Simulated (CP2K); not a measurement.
# Near-edge X-ray absorption of pyridine by TDDFT

Where do the core excitations of pyridine lie (N K edge), and which settings decide that?

Main program and level: CP2K 2026.2; linear-response TDDFT with core-valence separation, all-electron GAPW.

**1. Starting point**

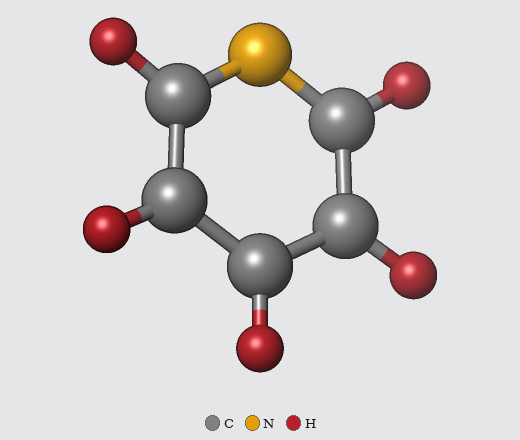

The starting structure, seen tilted (carbon grey, nitrogen orange, hydrogen red).

Bond lengths: C1–C2 1.391 Å, C2–C3 1.386 Å, C3–N4 1.351 Å, N4–C5 1.351 Å, C1–C6 1.391 Å, C5–C6 1.386 Å, C1–H7 1.086 Å, C2–H8 1.084 Å, C3–H9 1.086 Å, C5–H10 1.086 Å, C6–H11 1.084 Å. Angles: C1–C2–C3 118.2°, C1–C2–H8 121.1°, C3–C2–H8 120.7°, C2–C1–C6 119.3°, C2–C1–H7 120.3°, C6–C1–H7 120.3°, C2–C3–N4 123.8°, C2–C3–H9 121.0°, N4–C3–H9 115.2°, C3–N4–C5 116.6°, N4–C5–C6 123.8°, N4–C5–H10 115.2°, C6–C5–H10 121.0°, C1–C6–C5 118.2°.

**2. Relaxing the start structure**

The start structure is a rough guess, built from the bonding pattern.

Input file run.inp:

```
&GLOBAL
  PROJECT mol
  RUN_TYPE GEO_OPT
  PRINT_LEVEL LOW
  PREFERRED_DIAG_LIBRARY SCALAPACK
&END GLOBAL
&MOTION
  &GEO_OPT
    OPTIMIZER BFGS
    MAX_ITER 60
    MAX_FORCE 6.0E-4
    MAX_DR 6.0E-3
    RMS_DR 3.0E-3
  &END GEO_OPT
&END MOTION
&FORCE_EVAL
  &DFT
    BASIS_SET_FILE_NAME BASIS_MOLOPT_UZH
    POTENTIAL_FILE_NAME POTENTIAL_UZH
    CHARGE 0
    &MGRID
      CUTOFF 320
      REL_CUTOFF 40
    &END MGRID
    &SCF
      EPS_SCF 1.0E-6
      MAX_SCF 60
    &END SCF
    &XC
      &XC_FUNCTIONAL PBE
      &END XC_FUNCTIONAL
    &END XC
  &END DFT
  &SUBSYS
    &CELL
      ABC 12 12 12
      PERIODIC XYZ
    &END CELL
    &TOPOLOGY
      &CENTER_COORDINATES
      &END CENTER_COORDINATES
    &END TOPOLOGY
    &COORD
      C    -0.389900    1.117600    0.020600
      C    -1.280700    0.066000   -0.167600
      C    -0.776900   -1.224900   -0.184300
      N     0.531400   -1.523000   -0.028100
      C     1.372200   -0.481300    0.152800
      C     0.963700    0.842600    0.184400
      H    -0.747600    2.143000    0.039600
      H    -2.341500    0.247000   -0.298200
      H    -1.431900   -2.079300   -0.328000
      H     2.418100   -0.747300    0.275800
      H     1.683300    1.639500    0.333000
    &END COORD
    &KIND C
      BASIS_SET TZV2P-MOLOPT-PBE-GTH-q4
      POTENTIAL GTH-PBE-q4
    &END KIND
    &KIND N
      BASIS_SET TZV2P-MOLOPT-PBE-GTH-q5
      POTENTIAL GTH-PBE-q5
    &END KIND
    &KIND H
      BASIS_SET TZV2P-MOLOPT-PBE-GTH-q1
      POTENTIAL GTH-PBE-q1
    &END KIND
  &END SUBSYS
&END FORCE_EVAL
```

Started as:

```
$ OMP_NUM_THREADS=4 cp2k.psmp -i run.inp -o run.out
```

Numbers of over 12 decimals in the logs are rounded to 6 here.

The log of the run:

```text
 [... set-up and first SCF ...]
    16 DIIS/Diag.  0.17E-06    0.7     0.00000025       -41.3395705437 -1.19E-11
  *** SCF run converged in    16 steps ***
  Electronic density on regular grids:        -29.9999999999        0.0000000001
  Core density on regular grids:               29.9999999978       -0.0000000022
  Total charge density on r-space grids:       -0.0000000021
  Total charge density g-space grids:          -0.0000000021
  Overlap energy of the core charge distribution:               2.98383e-06
[...]
Total charge density on r-space grids:       -0.0000000020
  Total charge density g-space grids:          -0.0000000020
  Overlap energy of the core charge distribution:               2.54817e-06
  Self energy of the core charge distribution:                -98.537611
  Core Hamiltonian energy:                                     30.538114
  Hartree energy:                                              39.630536
  Exchange-correlation energy:                                -12.971116
  Total energy:                                               -41.340074
 ENERGY| Total FORCE_EVAL ( QS ) energy [hartree]            -41.340074
```

The job ended after 55 s (4 threads of Arm Neoverse V2, shared host; peak memory 1.1 GiB).

The optimisation converged. Bond lengths (Å): C1–C2 1.396, C1–C6 1.396, C2–C3 1.398, C3–N4 1.345, N4–C5 1.345, C5–C6 1.398, C–H 1.090 to 1.093.

**3. N K edge, PBEh(45%), aug-cc-pVDZ**

One atom of each bonding pattern is excited: N4 (bonded to 2 C).

Input file run.inp:

```
&GLOBAL
  PROJECT mol
  RUN_TYPE ENERGY
  PRINT_LEVEL LOW
  PREFERRED_DIAG_LIBRARY SCALAPACK
&END GLOBAL
&FORCE_EVAL
  &DFT
    BASIS_SET_FILE_NAME EMSL_BASIS_SETS
    POTENTIAL_FILE_NAME POTENTIAL
    AUTO_BASIS RI_XAS MEDIUM
    CHARGE 0
    &MGRID
      CUTOFF 300
      REL_CUTOFF 50
      NGRIDS 5
    &END MGRID
    &QS
      METHOD GAPW
    &END QS
    &POISSON
      PERIODIC NONE
      PSOLVER WAVELET
    &END POISSON
    &SCF
      SCF_GUESS ATOMIC
      EPS_SCF 1.0E-07
      MAX_SCF 60
    &END SCF
    &XC
      &XC_FUNCTIONAL
        &HYB_GGA_XC_PBEH
          _BETA 0.45
        &END HYB_GGA_XC_PBEH
      &END XC_FUNCTIONAL
      &HF
        FRACTION 0.45
        &MEMORY
          MAX_MEMORY 6000
        &END MEMORY
      &END HF
    &END XC
    &XAS_TDP
      &DONOR_STATES
        DEFINE_EXCITED BY_INDEX
        ATOM_LIST 4
        STATE_TYPES 1s
        N_SEARCH 6
        LOCALIZE
      &END DONOR_STATES
      TAMM_DANCOFF T
      N_EXCITED 30
      GRID N 150 200
      &KERNEL
        RI_REGION 3
        &XC_FUNCTIONAL
          &HYB_GGA_XC_PBEH
            _BETA 0.45
          &END HYB_GGA_XC_PBEH
        &END XC_FUNCTIONAL
        &EXACT_EXCHANGE
          FRACTION 0.45
        &END EXACT_EXCHANGE
      &END KERNEL
    &END XAS_TDP
    &LOCALIZE
    &END LOCALIZE
  &END DFT
  &SUBSYS
    &CELL
      ABC 13 13 13
      PERIODIC NONE
    &END CELL
    &TOPOLOGY
      &CENTER_COORDINATES
      &END CENTER_COORDINATES
    &END TOPOLOGY
    &COORD
      C    -0.393634    1.131456    0.021963
      C    -1.280403    0.069620   -0.165841
      C    -0.771715   -1.232532   -0.185889
      N     0.531792   -1.526382   -0.033727
      C     1.371873   -0.491589    0.149846
      C     0.962711    0.844851    0.185702
      H    -0.752874    2.160353    0.041619
      H    -2.348457    0.241681   -0.297048
      H    -1.439222   -2.086141   -0.329720
      H     2.426428   -0.750235    0.276346
      H     1.693501    1.638918    0.336750
    &END COORD
    &KIND C
      BASIS_SET aug-cc-pVDZ
      POTENTIAL ALL
    &END KIND
    &KIND N
      BASIS_SET aug-cc-pVDZ
      POTENTIAL ALL
    &END KIND
    &KIND H
      BASIS_SET aug-cc-pVDZ
      POTENTIAL ALL
    &END KIND
  &END SUBSYS
&END FORCE_EVAL
```

The log of the run:

```text
[banner, memory and clock lines left out]
 [... set-up lines ...]
 [... banner ...]
 TOTAL NUMBERS AND MAXIMUM NUMBERS
  Total number of            - Atomic kinds:                                   3
                             - Atoms:                                         11
                             - Shell sets:                                    73
                             - Shells:                                        79
                             - Primitive Cartesian functions:                137
                             - Cartesian basis functions:                    195
                             - Spherical basis functions:                    183
  Maximum angular momentum of the orbital basis functions:                     2
 SCF PARAMETERS         Density guess:                                    ATOMIC
                        max_scf:                                              60
                        max_scf_history:                                       0
                        max_diis:                                              4
                        eps_scf:                                        1.00E-07
                        eps_scf_history:                                0.00E+00
                        eps_diis:                                       1.00E-01
                        eps_eigval:                                     1.00E-05
                        level_shift [a.u.]:                             0.000000
                        Mixing method:                           DIRECT_P_MIXING
                        No outer SCF
 Extrapolation method: initial_guess
 Number of electrons:                                                         42
 Number of occupied orbitals:                                                 21
 Number of molecular orbitals:                                                21
 Number of orbital functions:                                                183
 Number of independent orbital functions:                                    183
 SCF WAVEFUNCTION OPTIMIZATION
  Step     Update method      Time    Convergence         Total energy    Change
     1 P_Mix/Diag. 0.40E+00    7.0     1.26892652      -249.8799438905 -2.50E+02
     2 P_Mix/Diag. 0.40E+00    1.7     0.73696568      -248.9198859075  9.60E-01
     3 P_Mix/Diag. 0.40E+00    1.7     0.44156957      -248.4830921144  4.37E-01
     4 P_Mix/Diag. 0.40E+00    1.7     0.26418143      -248.2740256645  2.09E-01
     5 P_Mix/Diag. 0.40E+00    1.7     0.15743732      -248.1682909881  1.06E-01
     6 P_Mix/Diag. 0.40E+00    1.7     0.09858200      -248.1121602965  5.61E-02
     7 DIIS/Diag.  0.26E-02    1.7     0.08478431      -248.0812002455  3.10E-02
     8 DIIS/Diag.  0.29E-03    1.7     0.00058188      -248.0388345807  4.24E-02
     9 DIIS/Diag.  0.11E-03    1.7     0.00046280      -248.0388348525 -2.72E-07
    10 DIIS/Diag.  0.76E-04    1.7     0.00040636      -248.0388348633 -1.08E-08
    11 DIIS/Diag.  0.24E-04    1.7     0.00007207      -248.0388348801 -1.69E-08
    12 DIIS/Diag.  0.45E-05    1.7     0.00000435      -248.0388348811 -9.50E-10
    13 DIIS/Diag.  0.32E-05    1.7     0.00000418      -248.0388348811 -3.37E-11
    14 DIIS/Diag.  0.11E-05    1.7     0.00000077      -248.0388348811 -7.65E-12
    15 DIIS/Diag.  0.73E-06    1.7     0.00000053      -248.0388348811 -1.05E-12
    16 DIIS/Diag.  0.97E-07    1.7     0.00000022      -248.0388348811 -3.69E-13
    17 DIIS/Diag.  0.54E-07    1.7     0.00000005      -248.0388348811 -8.53E-14
  *** SCF run converged in    17 steps ***
  Electronic density on regular grids:        -30.8078724442       11.1921275558
  Core density on regular grids:               42.0000000000       -0.0000000000
  Hard and soft densities (Lebedev):         -230.8239911558     -219.6318632462
  Total Rho_soft + Rho1_hard - Rho1_soft      -42.0000003539
  Total charge density (r-space):              -0.0000003539
  Total Rho_soft + Rho0_soft (g-space):        -0.0000004136
  Overlap energy of the core charge distribution:               9.68737e-06
  Self energy of the core charge distribution:               -200.415680
  Core Hamiltonian energy:                                    -41.801271
  Hartree energy:                                              78.932846
  Exchange-correlation energy:                                 -7.966243
  Hartree-Fock Exchange energy:                               -15.414039
  GAPW| Exc from hard and soft atomic rho1:                   -12.201801
  GAPW| local Eh = 1 center integrals:                        -49.172657
  Total energy:                                              -248.038835
  !===========================================================================!
  !                              XAS TDP                                      !
  !    Starting TDDFPT driven X-rays absorption spectroscopy calculations     !
  !===========================================================================!
  # Create and initialize the XAS_TDP environment
 LOCALIZE| The spread relative to a set of orbitals is computed
 LOCALIZE| Orbitals to be localized: Those with index between          1 and        6
 LOCALIZE| Spread defined by the Berry phase operator
 LOCALIZE| Optimal unitary transformation generated by Jacobi algorithm
  XAS_TDP| Reference calculation: Restricted Closed-Shell Kohn-Sham
  XAS_TDP| Tamm-Dancoff Approximation (TDA): On
  XAS_TDP| Transition Dipole Representation: VELOCITY
  XAS_TDP| EPS_PGF_XAS: 1.0E-05 (= EPS_PGF_ORB)
  XAS_TDP| EPS_FILTER: 1.0E-10
  XAS_TDP| Radial Grid(s) Info: Kind,  na,  nr
                                   N, 150, 200
  XAS_TDP| RI Region's Radius:  3.00 Ang
  XAS_TDP| XC Kernel Functional(s) used for the kernel:
 [... set-up lines ...]
  XAS_TDP| Exact Exchange Kernel: Yes
  EXACT_EXCHANGE| Scale: 0.450
  EXACT_EXCHANGE| Potential : Coulomb
  EXACT_EXCHANGE| EPS_SCREENING: 1.0E-08
  XAS_TDP| Overlap matrix occupation:  1.00
  # Localizing core orbitals for better identification
    Spread Functional     sum_in -w_i ln(|z_in|^2)    sum_in w_i(1-|z_in|^2)
                          sum_in w_i(1-|z_in|^2)/n
    Initial Spread (Berry) :                 5.3039269339        5.1483583553
                                             0.8580597259
    Localization by iterative Jacobi rotation
    Localization  for spin   1 converged in      3 iterations
    Spread Functional     sum_in -w_i ln(|z_in|^2)    sum_in w_i(1-|z_in|^2)
                          sum_in w_i(1-|z_in|^2)/n
    Total Spread (Berry) :                   0.5630730781        0.5624904718
                                             0.0937484120
  # Diagonalize localized MOs wrt the KS matrix in the subspace of each excited
    atom for better donor state identification.
  # Assign the relevant subset of the    6  lowest energy MOs to excited atoms
                    Associated    Associated        Distance to   MO spread (Ang^2)
  Spin  MO index    atom index     atom kind    MO center (Ang)   -w_i ln(|z_ij|^2)
     1         1             4             N          1.813E-04           1.985E-02
  # Integrating the xc kernel on the atomic grids ...
      Excited atom, natoms in RI_REGION:
                 4                    8
  # Computing the RI 3-center Coulomb integrals ...
  # Computing the RI 3-center Exchange integrals for batch    1(/   1) of 1 atoms of kind: N
  # Start of calculations for donor state of type 1s for atom   4 of kind N
    The following localized MO(s) have been associated with the donor state(s)
    based on the overlap with the components of a minimal STO basis:
                                             Spin   MO index     overlap(sum)
                                                1          1          0.99246
    The next best overlap for spin 1 is 0.00000 for MO with index    1
    Mulliken population analysis retricted to the associated MO(s) yields:
                                                  Spin  MO index     charge
                                                     1         1      0.992
    Calculations done:
    First singlet XAS excitation energy (eV):                394.781590
  !===========================================================================!
  !     End of TDDFPT driven X-rays absorption spectroscopy calculations      !
  !===========================================================================!
 ENERGY| Total FORCE_EVAL ( QS ) energy [hartree]           -248.038835
```

The job ended after 39 s (4 threads; peak memory 2.1 GiB).

183 basis functions. The leading line of an atom is its first one with 35 % of the strongest within 2.5 eV of its lowest line over the strength cut. The first lines with a strength over 0.0015, states within 0.01 eV together:

```tsv
atom	energy (eV)	states	strength, one atom
N4 (bonded to 2 C)	394.78	1	0.0518
	399.86	1	0.0018
	401.45	1	0.0050
	401.84	1	0.0038
	401.93	1	0.0034
	402.21	1	0.0055
	402.41	1	0.0016
```

On this uncorrected scale the thresholds (GW2X ionisation energy less its shift, from the run below) lie at N4 400.6 eV; lines above them are discretised continuum.

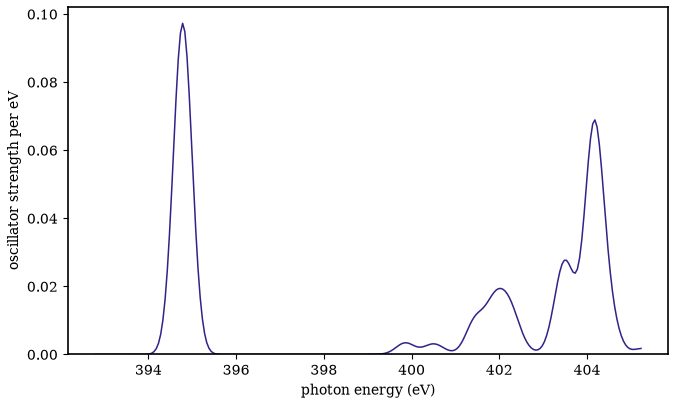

The N K spectrum of all atoms, Gaussian full width 0.5 eV.

**4. GW2X correction, N K edge**

Changed: GW2X switched on. The orbitals of the earlier run with this functional and basis are copied in, so most of the SCF is skipped.

run.inp, as its differences from that of step 3:

```diff
@@ -25,3 +25,3 @@
     &SCF
-      SCF_GUESS ATOMIC
+      SCF_GUESS RESTART
       EPS_SCF 1.0E-07
@@ -64,2 +64,4 @@
       &END KERNEL
+      &GW2X
+      &END GW2X
     &END XAS_TDP
```

The log of the run:

```text
 [... SCF ...]
 Total energy:                                              -248.038835
 [...]
  # Start of calculations for donor state of type 1s for atom   4 of kind N
    The following localized MO(s) have been associated with the donor state(s)
    based on the overlap with the components of a minimal STO basis:
                                             Spin   MO index     overlap(sum)
                                                1          1          0.99246
    The next best overlap for spin 1 is 0.00000 for MO with index    1
    Mulliken population analysis retricted to the associated MO(s) yields:
                                                  Spin  MO index     charge
                                                     1         1      0.992
    - GW2X correction for donor MO with spin  1 and MO index    1:
                             iteration                convergence (eV)
                                     1                       13.823944
                                     2                        4.033890
                                     3                        0.112845
                                     4                        0.000072
      Final GW2X shift for this donor MO (eV):   4.816714
    Calculations done:
    First singlet XAS excitation energy (eV):                399.598304
    Ionization potentials for XPS (GW2X):                    405.410918
  !===========================================================================!
  !     End of TDDFPT driven X-rays absorption spectroscopy calculations      !
  !===========================================================================!
 ENERGY| Total FORCE_EVAL ( QS ) energy [hartree]           -246.710171
```

Run time: 13 s. Hardware: 4 threads; peak memory 2 GiB.

The closing ENERGY line (-246.710 Ha) differs from the SCF total energy (-248.039 Ha); it is printed after the GW2X step and isn't used here.

Against PBEh(45%) in aug-cc-pVDZ, the leading line moves by +4.82 eV, to 399.60 eV.

```tsv
atom	GW2X shift (eV)	core ionisation energy (eV)	leading line (eV)	term value (eV)
N4	4.82	405.41	399.60	5.81
```

**5. Another functional, N K edge**

Changed: functional from PBEh(45%) to BHandHLYP.

run.inp, as its differences from that of step 3:

```diff
@@ -31,8 +31,7 @@
       &XC_FUNCTIONAL
-        &HYB_GGA_XC_PBEH
-          _BETA 0.45
-        &END HYB_GGA_XC_PBEH
+        &HYB_GGA_XC_BHANDHLYP
+        &END HYB_GGA_XC_BHANDHLYP
       &END XC_FUNCTIONAL
       &HF
-        FRACTION 0.45
+        FRACTION 0.5
         &MEMORY
@@ -56,8 +55,7 @@
         &XC_FUNCTIONAL
-          &HYB_GGA_XC_PBEH
-            _BETA 0.45
-          &END HYB_GGA_XC_PBEH
+          &HYB_GGA_XC_BHANDHLYP
+          &END HYB_GGA_XC_BHANDHLYP
         &END XC_FUNCTIONAL
         &EXACT_EXCHANGE
-          FRACTION 0.45
+          FRACTION 0.5
         &END EXACT_EXCHANGE
```

The log of the run:

```text
 [... SCF ...]
 Total energy:                                              -248.158446
 [...]
  # Start of calculations for donor state of type 1s for atom   4 of kind N
    The following localized MO(s) have been associated with the donor state(s)
    based on the overlap with the components of a minimal STO basis:
                                             Spin   MO index     overlap(sum)
                                                1          1          0.99245
    The next best overlap for spin 1 is 0.00000 for MO with index    1
    Mulliken population analysis retricted to the associated MO(s) yields:
                                                  Spin  MO index     charge
                                                     1         1      0.992
    Calculations done:
    First singlet XAS excitation energy (eV):                396.980016
  !===========================================================================!
  !     End of TDDFPT driven X-rays absorption spectroscopy calculations      !
  !===========================================================================!
 ENERGY| Total FORCE_EVAL ( QS ) energy [hartree]           -248.158446
```

Wall time 41 s (4 threads); peak memory 2.1 GiB.

Against PBEh(45%) in aug-cc-pVDZ, the leading line moves by +2.20 eV, to 396.98 eV; the strength of N4's goes from 0.0518 to 0.0551. The next line of N4 over the strength cut lies 5.26 eV higher, against 5.08.

(Continued in part 2 of 2.)

[Banner, clock and machine lines of the logs are left out without a mark of their own.]

[Logs are printed without paths, hosts, clocks, repeated set-up lines and the standing remarks that a program may print on its own settings, such as how far it seeks lower states.]

[Hosts, paths, dates, database ids (printed as entryN), source tags and the programs' standing remarks are cut or masked in the printed files.]
